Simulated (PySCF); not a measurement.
# CH₇FOSi₂: core binding energies at several levels of theory, part 2 of 4

PySCF 2.14.0. Atoms count from 0. The steps go on from the part before.

## 5. Core holes by ΔSCF: PBE0, X2C

The job: settings as JSON, then the geometry in Å.

```
{"job": {"kind": "xps", "xc": "PBE0"}, "charge": 0, "multiplicity": 1}
C     -1.616993     0.693394     0.121336
Si    -0.791381    -0.774616    -0.682432
O      0.764531    -0.944728    -0.088649
Si     2.040110    -0.084963     0.469544
F      1.847589     1.466835     0.023231
H     -1.681637     0.558072     1.212291
H     -2.637452     0.836989    -0.266849
H     -1.037124     1.608155    -0.077694
H     -1.514306    -2.043577    -0.381578
H     -0.717455    -0.594365    -2.163086
H      3.293922    -0.584732    -0.145559
H      2.081516    -0.112060     1.954106
```

With the program's defaults for keys left out, this is: delta-SCF UKS PBE0, pcX-2 on the ionised atom, pcseg-1 elsewhere, spin-free X2C.

What it wrote:

```text
ground state, core basis on atom 0 (C), 144 functions
  cycle   1  E = -797.11611218  |g| = 8.05e-01
  cycle   2  E = -796.94922971  |g| = 1.24e+00
  cycle   3  E = -797.23601200  |g| = 1.05e-01
  cycle   4  E = -797.23801311  |g| = 4.64e-02
  cycle   5  E = -797.23841899  |g| = 1.10e-02
  cycle   6  E = -797.23843982  |g| = 2.59e-03
  cycle   7  E = -797.23844094  |g| = 3.65e-04
  E(ground) = -797.23835985 Eh
hole in C 1s of atom 0
  cycle   1  E = -786.02618601  |g| = 1.51e+00
  cycle   2  E = -785.75021782  |g| = 1.53e+00
  cycle   3  E = -786.55949704  |g| = 2.39e-01
  cycle   4  E = -786.57786463  |g| = 1.11e-01
  cycle   5  E = -786.58230416  |g| = 2.32e-02
  cycle   6  E = -786.58252249  |g| = 3.94e-03
  cycle   7  E = -786.58253045  |g| = 2.85e-03
  cycle   8  E = -786.58253377  |g| = 7.67e-04
  cycle   9  E = -786.58253521  |g| = 2.26e-04
  E(ion) = -786.58249804 Eh   <S^2> = 0.7625   hole on atom = 1.000   binding energy = 289.961 eV
ground state, core basis on atom 1 (Si), 155 functions
  cycle   1  E = -797.31173401  |g| = 2.10e-01
  cycle   2  E = -797.31184847  |g| = 3.27e-02
  cycle   3  E = -797.31189068  |g| = 2.25e-02
  cycle   4  E = -797.31197782  |g| = 5.46e-03
  cycle   5  E = -797.31198154  |g| = 9.26e-04
  cycle   6  E = -797.31198297  |g| = 1.75e-04
  E(ground) = -797.31220256 Eh
hole in Si 1s of atom 1
  cycle   1  E = -728.43369718  |g| = 4.38e+00
  cycle   2  E = -728.91626481  |g| = 1.85e+00
  cycle   3  E = -729.37860916  |g| = 5.13e-01
  cycle   4  E = -729.47999103  |g| = 2.31e-01
  cycle   5  E = -729.49883940  |g| = 8.55e-02
  cycle   6  E = -729.50186665  |g| = 1.03e-02
  cycle   7  E = -729.50190299  |g| = 5.08e-03
  cycle   8  E = -729.50191494  |g| = 7.75e-04
  cycle   9  E = -729.50191437  |g| = 3.60e-04
  E(ion) = -729.50216467 Eh   <S^2> = 0.7517   hole on atom = 1.000   binding energy = 1845.205 eV
hole in Si 2p of atom 1
  cycle   1  E = -793.04641550  |g| = 1.22e+00
  cycle   2  E = -793.11721055  |g| = 8.90e-01
  cycle   3  E = -793.35289090  |g| = 1.70e-01
  cycle   4  E = -793.36408021  |g| = 8.46e-02
  cycle   5  E = -793.36640100  |g| = 2.97e-02
  cycle   6  E = -793.36677709  |g| = 5.23e-03
  cycle   7  E = -793.36678897  |g| = 1.09e-03
  cycle   8  E = -793.36678979  |g| = 4.87e-04
  E(ion) = -793.36704550 Eh   <S^2> = 0.7520   hole on atom = 1.002   binding energy = 107.353 eV
  2p3/2 = 107.097 eV   2p1/2 = 107.716 eV
ground state, core basis on atom 2 (O), 144 functions
  cycle   1  E = -797.27286013  |g| = 9.41e-02
  cycle   2  E = -797.27257470  |g| = 5.57e-02
  cycle   3  E = -797.27272997  |g| = 4.85e-02
  cycle   4  E = -797.27312524  |g| = 2.52e-03
  cycle   5  E = -797.27312864  |g| = 5.38e-04
  cycle   6  E = -797.27312735  |g| = 1.31e-04
  E(ground) = -797.27331147 Eh
hole in O 1s of atom 2
  cycle   1  E = -776.69470757  |g| = 2.24e+00
  cycle   2  E = -776.48232980  |g| = 2.05e+00
  cycle   3  E = -777.49860879  |g| = 2.95e-01
  cycle   4  E = -777.51775956  |g| = 1.42e-01
  cycle   5  E = -777.52441971  |g| = 3.03e-02
  cycle   6  E = -777.52469528  |g| = 6.80e-03
  cycle   7  E = -777.52471679  |g| = 1.89e-03
  cycle   8  E = -777.52471935  |g| = 3.99e-04
  E(ion) = -777.52489696 Eh   <S^2> = 0.7578   hole on atom = 1.000   binding energy = 537.382 eV
ground state, core basis on atom 3 (Si), 155 functions
  cycle   1  E = -797.32007284  |g| = 2.25e-01
  cycle   2  E = -797.31871037  |g| = 1.25e-01
  cycle   3  E = -797.31947975  |g| = 1.02e-01
  cycle   4  E = -797.32138095  |g| = 1.03e-02
  cycle   5  E = -797.32139644  |g| = 2.23e-03
  cycle   6  E = -797.32139717  |g| = 2.54e-04
  E(ground) = -797.32118473 Eh
hole in Si 1s of atom 3
  cycle   1  E = -728.40969905  |g| = 4.38e+00
  cycle   2  E = -728.87463074  |g| = 1.87e+00
  cycle   3  E = -729.28883115  |g| = 6.65e-01
  cycle   4  E = -729.42872797  |g| = 3.13e-01
  cycle   5  E = -729.46149023  |g| = 5.89e-02
  cycle   6  E = -729.46297351  |g| = 1.79e-02
  cycle   7  E = -729.46307087  |g| = 6.78e-03
  cycle   8  E = -729.46308746  |g| = 7.87e-04
  cycle   9  E = -729.46308793  |g| = 2.97e-04
  E(ion) = -729.46286669 Eh   <S^2> = 0.7516   hole on atom = 1.000   binding energy = 1846.519 eV
hole in Si 2p of atom 3
  cycle   1  E = -793.02551860  |g| = 1.22e+00
  cycle   2  E = -793.10019436  |g| = 8.98e-01
  cycle   3  E = -793.30419657  |g| = 2.83e-01
  cycle   4  E = -793.33125153  |g| = 7.88e-02
  cycle   5  E = -793.33326709  |g| = 2.15e-02
  cycle   6  E = -793.33343522  |g| = 1.02e-02
  cycle   7  E = -793.33347333  |g| = 1.13e-03
  cycle   8  E = -793.33347350  |g| = 3.99e-04
  E(ion) = -793.33325585 Eh   <S^2> = 0.7518   hole on atom = 1.002   binding energy = 108.517 eV
  2p3/2 = 108.253 eV   2p1/2 = 108.874 eV
ground state, core basis on atom 4 (F), 144 functions
  cycle   1  E = -797.29145474  |g| = 1.11e-01
  cycle   2  E = -797.29134146  |g| = 4.63e-02
  cycle   3  E = -797.29131358  |g| = 4.85e-02
  cycle   4  E = -797.29166110  |g| = 3.58e-03
  cycle   5  E = -797.29166430  |g| = 1.14e-03
  cycle   6  E = -797.29166338  |g| = 9.93e-05
  E(ground) = -797.29121386 Eh
hole in F 1s of atom 4
  cycle   1  E = -770.97892442  |g| = 2.60e+00
  cycle   2  E = -771.14553981  |g| = 1.96e+00
  cycle   3  E = -771.86358994  |g| = 2.49e-01
  cycle   4  E = -771.86271228  |g| = 2.15e-01
  cycle   5  E = -771.88029968  |g| = 1.18e-02
  cycle   6  E = -771.88034934  |g| = 2.46e-03
  cycle   7  E = -771.88035219  |g| = 1.10e-03
  cycle   8  E = -771.88035287  |g| = 2.93e-04
  E(ion) = -771.87971678 Eh   <S^2> = 0.7550   hole on atom = 1.000   binding energy = 691.482 eV
```

Run time: 43 s. Hardware: 1 thread of Arm Neoverse V2, shared host; peak memory 0.58 GiB.

The holes in one table. −ε is the ground-state orbital energy:

```tsv
hole	stands for	environment	ΔSCF (eV; 2p as the shell's mean)	−ε (eV)	⟨S²⟩
C1s on C0	C0	methyl carbon bonded to Si	289.96	278.1	0.762
Si1s on Si1	Si1	silicon bonded to C, O, 2 H	1845.21	1807.2	0.752
Si2p on Si1	Si1	silicon bonded to C, O, 2 H	107.30	100.0	0.752
O1s on O2	O2	oxygen bonded to 2 Si	537.38	523.1	0.758
Si1s on Si3	Si3	silicon bonded to F, O, 2 H	1846.52	1808.1	0.752
Si2p on Si3	Si3	silicon bonded to F, O, 2 H	108.46	100.9	0.752
F1s on F4	F4	fluorine bonded to Si	691.48	674.2	0.755
```

With the spin-orbit splitting: Si1 2p3/2 107.10, 2p1/2 107.72 eV; Si3 2p3/2 108.25, 2p1/2 108.87 eV. The table gives each 2p level as the mean over the whole 2p shell (two parts 2p3/2, one part 2p1/2), which differs a little from the single hole in the log.

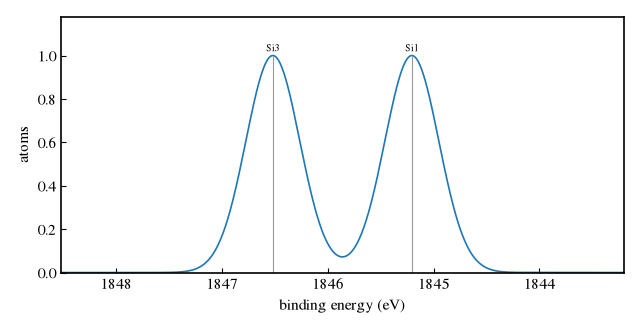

The Si1s photoelectron lines, weighted by the number of atoms. Lines are broadened to a width of 0.60 eV (Gaussian).

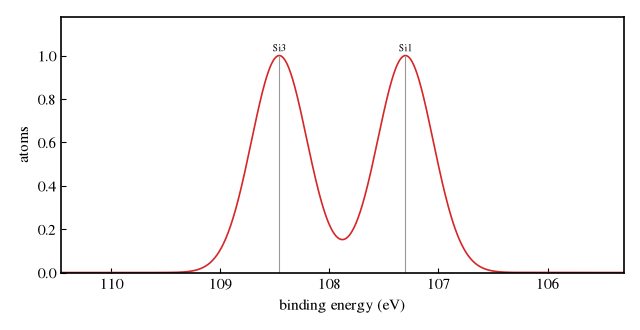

The Si2p photoelectron lines, weighted by the number of atoms. Lines are broadened to a width of 0.60 eV (Gaussian).

## 6. Core-electron binding energies: PBE, X2C

Same as in step 5 but for these lines:

```diff
@@ -1,2 +1,2 @@
-{"job": {"kind": "xps", "xc": "PBE0"}, "charge": 0, "multiplicity": 1}
+{"job": {"kind": "xps", "xc": "PBE"}, "charge": 0, "multiplicity": 1}
 C     -1.616993     0.693394     0.121336
```

Method: delta-SCF UKS PBE, pcX-2 on the ionised atom, pcseg-1 elsewhere, spin-free X2C.

What it wrote:

```text
ground state, core basis on atom 0 (C), 144 functions
  cycle   1  E = -796.99805534  |g| = 9.54e-01
  cycle   2  E = -796.35289564  |g| = 2.02e+00
  cycle   3  E = -797.16183255  |g| = 2.49e-01
  cycle   4  E = -797.17403418  |g| = 1.07e-01
  cycle   5  E = -797.17611037  |g| = 3.29e-02
  cycle   6  E = -797.17631261  |g| = 9.42e-03
  cycle   7  E = -797.17633430  |g| = 1.86e-03
  cycle   8  E = -797.17633273  |g| = 3.14e-04
  E(ground) = -797.17621263 Eh
hole in C 1s of atom 0
  cycle   1  E = -785.97502922  |g| = 1.52e+00
  cycle   2  E = -785.17336568  |g| = 1.92e+00
  cycle   3  E = -786.48287406  |g| = 3.49e-01
  cycle   4  E = -786.50043146  |g| = 2.94e-01
  cycle   5  E = -786.53241744  |g| = 5.39e-02
  cycle   6  E = -786.53354555  |g| = 1.47e-02
  cycle   7  E = -786.53361489  |g| = 5.79e-03
  cycle   8  E = -786.53362606  |g| = 1.11e-03
  cycle   9  E = -786.53362636  |g| = 2.52e-04
  E(ion) = -786.53358509 Eh   <S^2> = 0.7602   hole on atom = 1.000   binding energy = 289.601 eV
ground state, core basis on atom 1 (Si), 155 functions
  cycle   1  E = -797.24980187  |g| = 2.69e-01
  cycle   2  E = -797.24983144  |g| = 5.22e-02
  cycle   3  E = -797.24980660  |g| = 4.37e-02
  cycle   4  E = -797.25012038  |g| = 1.51e-02
  cycle   5  E = -797.25016555  |g| = 2.81e-03
  cycle   6  E = -797.25016838  |g| = 5.80e-04
  cycle   7  E = -797.25016758  |g| = 1.43e-04
  E(ground) = -797.25042279 Eh
hole in Si 1s of atom 1
  cycle   1  E = -728.40542814  |g| = 4.42e+00
  cycle   2  E = -726.74612364  |g| = 2.68e+00
  cycle   3  E = -723.07846513  |g| = 2.74e+00
  cycle   4  E = -729.31112773  |g| = 5.90e-01
  cycle   5  E = -729.37860527  |g| = 5.10e-01
  cycle   6  E = -729.46917941  |g| = 1.70e-01
  cycle   7  E = -729.48278173  |g| = 4.23e-02
  cycle   8  E = -729.48357005  |g| = 1.51e-02
  cycle   9  E = -729.48368977  |g| = 3.59e-03
  cycle  10  E = -729.48369343  |g| = 1.59e-03
  cycle  11  E = -729.48369507  |g| = 3.22e-04
  E(ion) = -729.48399854 Eh   <S^2> = 0.7513   hole on atom = 1.000   binding energy = 1844.018 eV
hole in Si 2p of atom 1
  cycle   1  E = -792.99360567  |g| = 1.23e+00
  cycle   2  E = -792.27050515  |g| = 1.45e+00
  cycle   3  E = -793.22471345  |g| = 3.82e-01
  cycle   4  E = -793.31360171  |g| = 1.04e-01
  cycle   5  E = -793.31349629  |g| = 1.08e-01
  cycle   6  E = -793.31755029  |g| = 1.81e-02
  cycle   7  E = -793.31766909  |g| = 9.73e-03
  cycle   8  E = -793.31770378  |g| = 1.92e-03
  cycle   9  E = -793.31770583  |g| = 8.80e-04
  cycle  10  E = -793.31770664  |g| = 2.78e-04
  E(ion) = -793.31801604 Eh   <S^2> = 0.7513   hole on atom = 1.002   binding energy = 107.006 eV
  2p3/2 = 106.737 eV   2p1/2 = 107.364 eV
ground state, core basis on atom 2 (O), 144 functions
  cycle   1  E = -797.20936730  |g| = 1.18e-01
  cycle   2  E = -797.20799635  |g| = 9.89e-02
  cycle   3  E = -797.20840179  |g| = 9.04e-02
  cycle   4  E = -797.20980698  |g| = 7.74e-03
  cycle   5  E = -797.20982301  |g| = 1.87e-03
  cycle   6  E = -797.20982591  |g| = 5.42e-04
  cycle   7  E = -797.20982456  |g| = 7.27e-05
  E(ground) = -797.21002771 Eh
hole in O 1s of atom 2
  cycle   1  E = -776.64013956  |g| = 2.26e+00
  cycle   2  E = -775.84525337  |g| = 2.47e+00
  cycle   3  E = -777.39240387  |g| = 4.78e-01
  cycle   4  E = -777.41867014  |g| = 3.87e-01
  cycle   5  E = -777.46958510  |g| = 8.81e-02
  cycle   6  E = -777.47210714  |g| = 2.47e-02
  cycle   7  E = -777.47241197  |g| = 5.65e-03
  cycle   8  E = -777.47242891  |g| = 1.23e-03
  cycle   9  E = -777.47242909  |g| = 1.82e-04
  E(ion) = -777.47265616 Eh   <S^2> = 0.7563   hole on atom = 1.000   binding energy = 537.081 eV
ground state, core basis on atom 3 (Si), 155 functions
  cycle   1  E = -797.25734681  |g| = 2.83e-01
  cycle   2  E = -797.25333339  |g| = 1.80e-01
  cycle   3  E = -797.25159935  |g| = 1.98e-01
  cycle   4  E = -797.25885680  |g| = 2.59e-02
  cycle   5  E = -797.25896701  |g| = 7.24e-03
  cycle   6  E = -797.25897408  |g| = 1.14e-03
  cycle   7  E = -797.25897698  |g| = 2.75e-04
  E(ground) = -797.25868776 Eh
hole in Si 1s of atom 3
  cycle   1  E = -728.38358243  |g| = 4.41e+00
  cycle   2  E = -725.01745285  |g| = 3.13e+00
  cycle   3  E = -706.17230223  |g| = 4.18e+00
  cycle   4  E = -728.78854139  |g| = 1.24e+00
  cycle   5  E = -729.15231162  |g| = 9.46e-01
  cycle   6  E = -729.43188620  |g| = 1.91e-01
  cycle   7  E = -729.43939266  |g| = 1.51e-01
  cycle   8  E = -729.44717084  |g| = 4.53e-02
  cycle   9  E = -729.44812111  |g| = 5.03e-03
  cycle  10  E = -729.44813225  |g| = 1.12e-03
  cycle  11  E = -729.44813252  |g| = 5.39e-04
  cycle  12  E = -729.44813325  |g| = 1.27e-04
  E(ion) = -729.44783587 Eh   <S^2> = 0.7513   hole on atom = 1.000   binding energy = 1845.227 eV
hole in Si 2p of atom 3
  cycle   1  E = -792.97460481  |g| = 1.23e+00
  cycle   2  E = -791.56764375  |g| = 1.74e+00
  cycle   3  E = -793.15116194  |g| = 4.41e-01
  cycle   4  E = -793.27727669  |g| = 1.50e-01
  cycle   5  E = -793.27638871  |g| = 1.64e-01
  cycle   6  E = -793.28655740  |g| = 3.49e-02
  cycle   7  E = -793.28702289  |g| = 1.26e-02
  cycle   8  E = -793.28707784  |g| = 3.69e-03
  cycle   9  E = -793.28708190  |g| = 1.21e-03
  cycle  10  E = -793.28708373  |g| = 3.15e-04
  E(ion) = -793.28678928 Eh   <S^2> = 0.7513   hole on atom = 1.002   binding energy = 108.081 eV
  2p3/2 = 107.805 eV   2p1/2 = 108.435 eV
ground state, core basis on atom 4 (F), 144 functions
  cycle   1  E = -797.22857613  |g| = 1.40e-01
  cycle   2  E = -797.22802083  |g| = 7.45e-02
  cycle   3  E = -797.22748053  |g| = 9.56e-02
  cycle   4  E = -797.22888822  |g| = 1.04e-02
  cycle   5  E = -797.22891242  |g| = 3.46e-03
  cycle   6  E = -797.22891618  |g| = 3.62e-04
  E(ground) = -797.22827792 Eh
hole in F 1s of atom 4
  cycle   1  E = -770.92132645  |g| = 2.62e+00
  cycle   2  E = -770.63809482  |g| = 2.36e+00
  cycle   3  E = -771.74144505  |g| = 4.92e-01
  cycle   4  E = -771.66400634  |g| = 6.40e-01
  cycle   5  E = -771.82631053  |g| = 4.95e-02
  cycle   6  E = -771.82728539  |g| = 1.88e-02
  cycle   7  E = -771.82748294  |g| = 5.50e-03
  cycle   8  E = -771.82749718  |g| = 1.37e-03
  cycle   9  E = -771.82749877  |g| = 1.90e-04
  E(ion) = -771.82663406 Eh   <S^2> = 0.7540   hole on atom = 1.000   binding energy = 691.214 eV
```

Run time: 23 s. Hardware: 1 thread of Arm Neoverse V2, shared host; peak memory 0.54 GiB.

Binding energies by hole, beside the orbital energy of the ground state; the difference holds orbital relaxation and, for a density functional, its self-interaction error:

```tsv
hole	stands for	environment	ΔSCF (eV; 2p as the shell's mean)	−ε (eV)	⟨S²⟩
C1s on C0	C0	methyl carbon bonded to Si	289.60	268.9	0.760
Si1s on Si1	Si1	silicon bonded to C, O, 2 H	1844.02	1784.0	0.751
Si2p on Si1	Si1	silicon bonded to C, O, 2 H	106.95	94.5	0.751
O1s on O2	O2	oxygen bonded to 2 Si	537.08	510.7	0.756
Si1s on Si3	Si3	silicon bonded to F, O, 2 H	1845.23	1784.9	0.751
Si2p on Si3	Si3	silicon bonded to F, O, 2 H	108.01	95.3	0.751
F1s on F4	F4	fluorine bonded to Si	691.21	660.2	0.754
```

With the spin-orbit splitting: Si1 2p3/2 106.74, 2p1/2 107.36 eV; Si3 2p3/2 107.80, 2p1/2 108.43 eV. The table gives each 2p level as the mean over the whole 2p shell (two parts 2p3/2, one part 2p1/2), which differs a little from the single hole in the log.

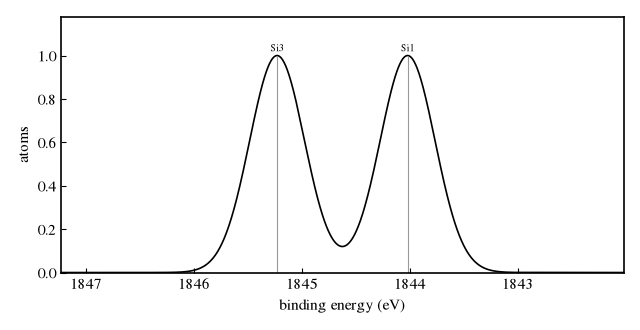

The Si1s photoelectron lines, weighted by the number of atoms. Lines are broadened to a width of 0.60 eV (Gaussian).

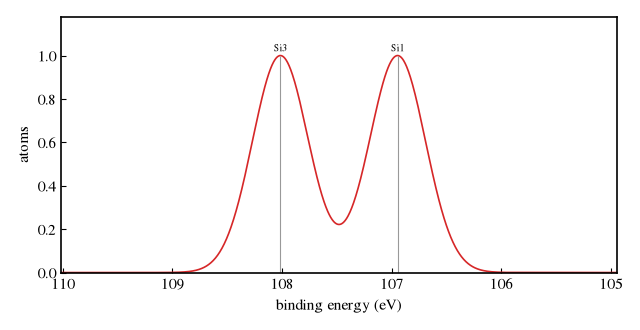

The Si2p photoelectron lines, weighted by the number of atoms. Lines are broadened to a width of 0.60 eV (Gaussian).

[end of part 2 of 4]
